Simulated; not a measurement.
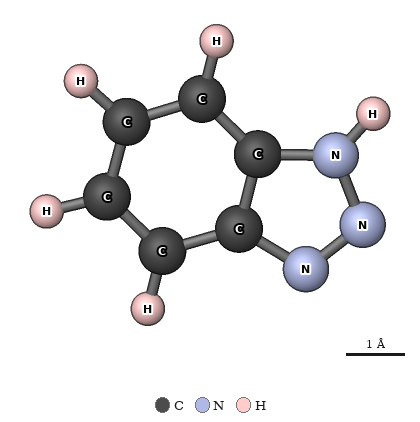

Figure 1. The structure (ball-and-stick view, seen at a tilt).

Run report: C6H5N3, energy and gradient calculation

C6H5N3, computed with HF/STO-3G, RHF.

The geometry comes from this level: PBE0-D4/def2-TZVP. Figures and captions count atoms from 1; the log counts them from 0 in places.

## The input
```yaml
crystal:
  periodic: [false, false, false]
  atoms:
    - {symbol: C, position_ang: [-0.379890, -1.702040, -0.661110]}
    - {symbol: C, position_ang: [0.924140, -1.497560, -0.172080]}
    - {symbol: C, position_ang: [1.330740, -0.286120, 0.342800]}
    - {symbol: C, position_ang: [0.375500, 0.728760, 0.352340]}
    - {symbol: "N", position_ang: [0.361870, 2.022000, 0.756260]}
    - {symbol: N, position_ang: [-0.840950, 2.580800, 0.541220]}
    - {symbol: N, position_ang: [-1.617780, 1.713310, 0.014440]}
    - {symbol: C, position_ang: [-0.924550, 0.538340, -0.130950]}
    - {symbol: C, position_ang: [-1.318490, -0.695620, -0.648810]}
    - {symbol: H, position_ang: [-0.643040, -2.676600, -1.054510]}
    - {symbol: H, position_ang: [1.628790, -2.320500, -0.202590]}
    - {symbol: H, position_ang: [2.336470, -0.138800, 0.716680]}
    - {symbol: H, position_ang: [1.091280, 2.576540, 1.168810]}
    - {symbol: H, position_ang: [-2.324120, -0.842490, -1.022510]}
basis:
  gaussian: {orbitals: STO-3G}
hamiltonian: {xc: hf}
accuracy: high
output: {forces: true, orbitals: {seedname: orbitals}}
```

Machine: 1 thread of Arm Neoverse V2, 24 GiB of memory available, shared host.

Run as:
```bash
dft run molecule.yaml --threads 1 --pin off --max-ram 3480MiB --events-out events.jsonl --progress --plain --runs-dir runs
```

## Log
```
Functional definition: HF
  name "HF"
  exchange = exact_x
  correlation = 0
1161 factors; integrals over basis functions are off by at most 2.2e-9 eV
mean field evaluation 1: about -10569.0011 eV, gradient 2.6e1 eV
mean field evaluation 2: about -10569.4732 eV, gradient 2.6e1 eV
mean field evaluation 4: about -10571.9494 eV, gradient 3.0e0 eV
mean field evaluation 8: about -10572.0055 eV, gradient 4.6e-2 eV
mean field -10572.00367821 eV, -388.5139692126 hartree, gradient 1.8e-8 eV, S^2 0.000000; 0 other end points of the search recorded, 0 dependent functions left out
the calculation of the forces begins
reference -10572.00367821 eV, -388.5139692126 hartree; 31, 31 occupied and 19, 19 virtual orbitals, 1161 factors
Total energy: -10572.00367821 eV, -388.5139692126 hartree
Atom 0 at    -0.379890    -1.702040    -0.661110 Å, force    -0.581471     0.055663    -0.171605 eV/Å
Atom 1 at     0.924140    -1.497560    -0.172080 Å, force     0.410260     0.364688     0.248563 eV/Å
Atom 2 at     1.330740    -0.286120     0.342800 Å, force     0.221854    -0.764947    -0.169312 eV/Å
Atom 3 at     0.375500     0.728760     0.352340 Å, force    -0.258885    -1.532146    -0.568161 eV/Å
Atom 4 at     0.361870     2.022000     0.756260 Å, force     2.020611     0.035801     0.669032 eV/Å
Atom 5 at    -0.840950     2.580800     0.541220 Å, force    -1.404533     3.182399     0.547726 eV/Å
Atom 6 at    -1.617780     1.713310     0.014440 Å, force    -2.927966     0.534201    -0.784358 eV/Å
Atom 7 at    -0.924550     0.538340    -0.130950 Å, force     1.504224    -1.691749    -0.044420 eV/Å
Atom 8 at    -1.318490    -0.695620    -0.648810 Å, force     0.234027    -0.747867    -0.160114 eV/Å
Atom 9 at    -0.643040    -2.676600    -1.054510 Å, force     0.031965     0.057688     0.028654 eV/Å
Atom 10 at     1.628790    -2.320500    -0.202590 Å, force    -0.021175     0.001469    -0.006392 eV/Å
Atom 11 at     2.336470    -0.138800     0.716680 Å, force    -0.095049     0.042869    -0.017403 eV/Å
Atom 12 at     1.091280     2.576540     1.168810 Å, force     0.869040     0.496480     0.439649 eV/Å
Atom 13 at    -2.324120    -0.842490    -1.022510 Å, force    -0.002903    -0.034549    -0.011859 eV/Å
Dipole moment:     0.691023    -0.342224     0.116865 e Å
```

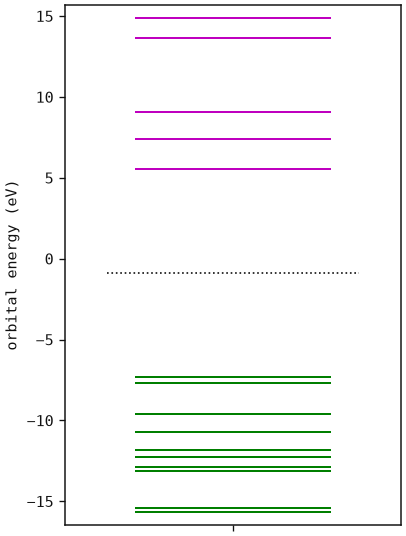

Figure 2. Orbital energies near the frontier; the dotted line parts filled from empty levels, and levels within 0.02 eV of each other stand side by side. Highest filled −7.32 eV, lowest empty 5.56 eV, 12.88 eV apart.

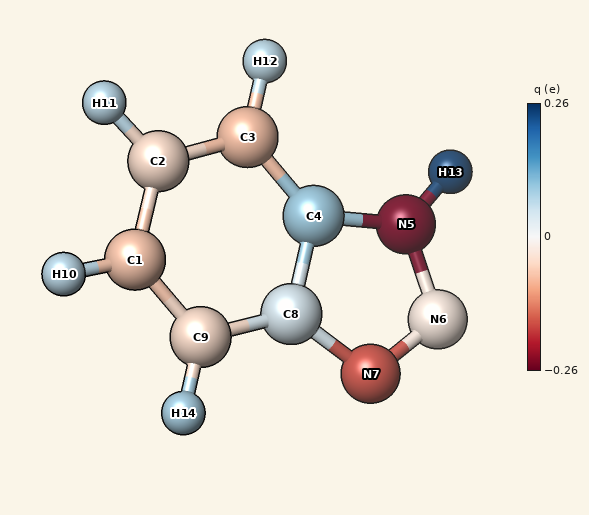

Figure 3. Mulliken charges, as the colour of each atom (ball-and-stick view, seen at a tilt; atoms are numbered from 1 in the order of the input). By element: C −0.08 to +0.10, N −0.25 to −0.03 and H +0.07 to +0.25 e.

## Summary

- outcome: converged
- total energy: −388.513969 hartree
- basis functions: 50
- largest force: 3.521 eV/Å
- SCF solution under orbital rotations: stable
- HOMO: −7.32 eV
- LUMO: 5.56 eV
- dipole moment: 3.75 D
- wall time: 2.7 s
- peak memory: 0.13 GiB
